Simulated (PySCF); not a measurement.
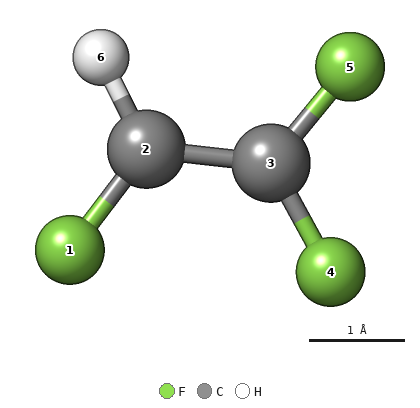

Fig. 1: The structure (ball-and-stick view, seen on its broad side; atoms are numbered from 1 in the order of the input). Bond lengths as drawn: C–C 1.32 Å, C–F 1.31 to 1.33 Å and C–H 1.08 Å.

Run report: C2HF3, single-point calculation

- system: C2HF3, multiplicity 3
- method: SCS-MP2/def2-SVPD, UHF (PySCF 2.14.0)

The geometry is that of the parent species in another charge or spin state. The geometry comes from this level: PBE0-D4/def2-TZVP.

**Input (job.py)**
```python
from pyscf import gto, mp

system = gto.M(
    atom=[
    ('F', (-0.886000, -0.775600, 1.311900)),
    ('C', (-0.353300, 0.181600, 0.553600)),
    ('C', (0.342700, -0.121300, -0.526600)),
    ('F', (0.577800, -1.334100, -0.955300)),
    ('F', (0.885500, 0.787000, -1.303100)),
    ('H', (-0.524600, 1.198400, 0.873400)),
],
    charge=0,
    basis='def2-svpd',
    verbose=3,
    max_memory=1860,
    spin=2,
)

mf = system.UHF()
mf.conv_tol = 1e-10
mf.kernel()
if not mf.converged:
    mf = mf.newton().run(mf.mo_coeff, mf.mo_occ)

pt = mp.MP2(mf, frozen=5).run()
e_final = mf.e_tot + 1.2 * pt.e_corr_os + pt.e_corr_ss / 3
print(f'total energy: {e_final:.8f} hartree')
```

Machine: 1 thread of Arm Neoverse V2, 24 GiB of memory available, shared host.

Run as:
```bash
OMP_NUM_THREADS=1 python job.py
```

**What the program printed**
```
WARN: HOMO 0.0767581226709444 >= LUMO -0.19527469620485

WARN: HOMO -0.148822287810915 >= LUMO -0.290403593136501

WARN: HOMO -0.113543995136073 >= LUMO -0.123923593501039

converged SCF energy = -374.053450613469  <S^2> = 2.0063928  2S+1 = 3.0042589
E(UMP2) = -374.887828667629  E_corr = -0.834378054159923
E(SCS-UMP2) = -374.848956438521  E_corr = -0.795505825052214
total energy: -374.84895644 hartree
```

**Results in brief**

- outcome: converged
- total energy: −374.848956 hartree
- SCF energy: −374.053451 hartree
- correlation energy: −0.795506 hartree
- basis functions: 117
- ⟨S²⟩: 2.006
- wall time: 9.9 s
- peak memory: 0.42 GiB
